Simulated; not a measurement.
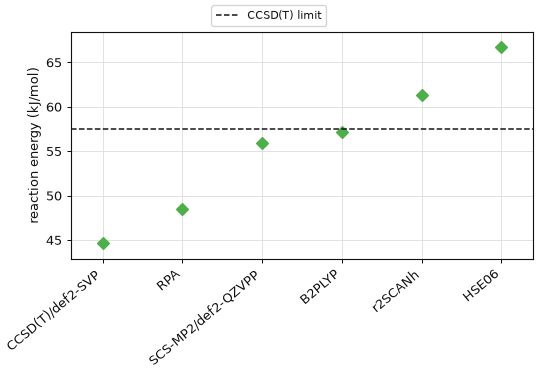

Electronic reaction energy of CH₅BrGe ([CH3][GeH2][Br]) + CH₄O (CO) → C₂H₈GeO (C[O][GeH2][CH3]) + HBr (Br) (SMILES in brackets) at several levels (functionals in def2-TZVPP unless a basis is named), isolated molecules at PBE0-D4 triple-zeta geometries, minima by their frequencies, no zero-point or thermal terms. The line is frozen-core CCSD(T) at the basis limit (MP2 extrapolated from triple and quadruple zeta, plus CCSD(T) less MP2 in a smaller set). RPA and B2PLYP hold a correlation term that converges slowly with the basis, so part of the distance to the limit is basis error. No dispersion term is added to B2PLYP. The distance of CCSD(T)/def2-SVP and SCS-MP2/def2-QZVPP to the limit includes basis error. The limit lies 4.2 kJ/mol from CCSD(T)/def2-TZVPP, so the line itself is uncertain by a part of that.

What do zero-point energy and temperature add?

Answer. Zero-point change −12.2 kJ/mol; at 298.15 K and 1 bar the CCSD(T) limit plus thermal terms gives an enthalpy of reaction of 47.3 and a free energy of 51.4 kJ/mol (harmonic PBE0-D4 modes, ideal gas).

Give the values.

Answer.
```csv
level,kJ/mol,less CCSD(T) limit
CCSD(T)/def2-SVP,44.6,−12.9
RPA,48.5,−9.0
SCS-MP2/def2-QZVPP,55.9,−1.6
B2PLYP,57.2,−0.3
r2SCANh,61.3,3.8
HSE06,66.7,9.2
CCSD(T) limit,57.5,0.0
```

Caveats: no scalar relativity up to krypton; outer-core shells are correlated without core-valence functions, which makes the correlated values less sure; one conformer of each flexible molecule.
